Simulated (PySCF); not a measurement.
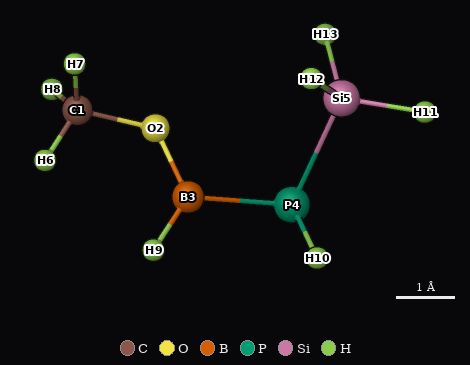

Fig. 1: The input geometry (ball-and-stick view, seen on its broad side; atoms are numbered from 1 in the order of the input).

## Run report: CH8BOPSi, excited-state calculation

System: CH8BOPSi.
Method: TDDFT PBE0/ANO-RCC-VDZP, vertical, gas phase, core orbitals frozen in the response (PySCF 2.14.0).

The run did not end well. The geometry comes from this level: GFN2-xTB.

**Input file**
```
{"job": {"kind": "uv", "xc": "PBE0", "basis": "ANO-RCC-VDZP", "nstates": 6, "ntriplets": 2, "tda": false, "max_iter": 1, "scf": {"max_cycle": 83}}, "charge": 0, "multiplicity": 1}
C     -2.248901     0.170897    -0.765104
O     -0.977370    -0.256721    -0.342080
B     -0.565258    -0.303985     0.921491
P      1.143908    -1.056232     1.160518
Si     2.314209     0.067674    -0.359116
H     -2.887917     0.428280     0.083727
H     -2.125941     1.045229    -1.408477
H     -2.711839    -0.633562    -1.340516
H     -1.244404     0.027623     1.829328
H      1.524985    -0.353904     2.283811
H      3.712794    -0.015413     0.063243
H      1.953625     1.484918    -0.503425
H      2.107721    -0.604318    -1.641128
```

The first line tells a small driver script what to run in PySCF; the rest is the geometry in Å.

Launch command:
```bash
OMP_NUM_THREADS=1 python <driver script> task.json out
```

**The program's output**
```
final grid: 100456 points
cycle   1  E = -773.1332574629  dE =  3.487e-01  |g| = 5.282e-01  |ddm| = 4.562e+00
cycle   2  E = -773.0275846583  dE =  1.057e-01  |g| = 9.072e-01  |ddm| = 1.234e+00
cycle   3  E = -773.1899733738  dE = -1.624e-01  |g| = 6.360e-02  |ddm| = 8.250e-01
cycle   4  E = -773.1908406272  dE = -8.673e-04  |g| = 2.421e-02  |ddm| = 1.009e-01
cycle   5  E = -773.1910438651  dE = -2.032e-04  |g| = 5.525e-03  |ddm| = 3.947e-02
cycle   6  E = -773.1910544508  dE = -1.059e-05  |g| = 1.265e-03  |ddm| = 8.085e-03
cycle   7  E = -773.1910549745  dE = -5.236e-07  |g| = 2.578e-04  |ddm| = 1.767e-03
cycle   8  E = -773.1910549944  dE = -1.998e-08  |g| = 7.557e-05  |ddm| = 4.238e-04
cycle   9  E = -773.1910549965  dE = -2.110e-09  |g| = 1.660e-05  |ddm| = 1.215e-04
cycle  10  E = -773.1910549967  dE = -1.110e-10  |g| = 3.051e-06  |ddm| = 2.701e-05
converged SCF energy = -773.1910549967

Static polarisability (au): isotropic 81.431, principal 64.243 82.659 97.392

Singlet excitations
state   eV       nm        f      main configurations
  1   5.6630    218.9   0.06622   H->L 0.84, H-1->L 0.10
  2   6.2246    199.2   0.03066   H->L+1 0.75, H->L+2 0.12, H-1->L 0.09
  3   6.4971    190.8   0.12812   H-1->L 0.69, H->L 0.08
  4   6.8120    182.0   0.06570   H->L+2 0.56, H->L+1 0.15, H->L+3 0.14
  5   6.9282    179.0   0.06779   H->L+4 0.73, H->L+2 0.14
  6   7.0156    176.7   0.05084   H->L+3 0.65, H->L+2 0.10, H->L+4 0.09

Triplet excitations (Tamm-Dancoff, eV): 4.5121 5.5738
```

**What the run reported**

- outcome: not converged
- total energy: −773.191055 hartree
- HOMO: −6.98 eV
- LUMO: −0.45 eV
- dipole moment: 2.25 D
- mean polarisability: 81.43 a.u.
- lowest singlet excitation: 5.66 eV
- hardware: 1 CPU thread, shared host
- wall time: 9.2 s
- peak memory: 0.6 GiB

**Diagnosis**

Some settings of this run were drawn to be unusual or wrong. The run did not converge. At least one of its steps failed, so the values that rest on that step are not results. Checks after the run noted: response equations did not converge.

Hardware used: one thread of Arm Neoverse V2. The machine was shared with other jobs.
